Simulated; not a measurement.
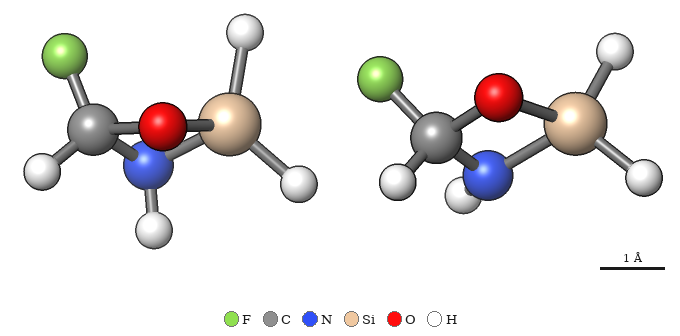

Two geometries of CH$_{4}$FNOSi (coarse preliminary run), drawn at one scale. One is the start of a relaxation, the other its converged end. The picture is a ball-and-stick view, seen face on.

Theory: RKS PBE-D4/def2-SVP. Settings: force threshold 0.03 eV/Å; at most 200 steps.

### Which geometry has the lower energy?

The right one is the relaxed one. The start comes from a force field. The atom that moves furthest after the best rigid fit is an H atom (1.17 Å). Largest moves by element: H 1.17 Å, F 0.54 Å, O 0.47 Å, N 0.19 Å, C 0.18 Å, Si 0.12 Å. Near-neighbour distances that change, for instance: N–Si 1.598 → 1.746 Å, C–F 1.307 → 1.386 Å, O–Si 1.665 → 1.723 Å, H–Si 1.556 → 1.504 Å. Among the angles between lasting bonds that change: Si–N–H 106.5° → 141.4°, H–Si–H 121.5° → 109.0°, C–N–H 111.0° → 122.1°. After 19 accepted moves (24 points after the start) the energy has fallen by 166.2 kJ/mol. The largest force component goes from 7.5 to 0.029 eV/Å. The line search rejected the trial steps at points 6, 7, 15, 18, 21 of the run, counted from 0. The run took 86 s on 2 threads of Arm Neoverse N1, on a shared host.
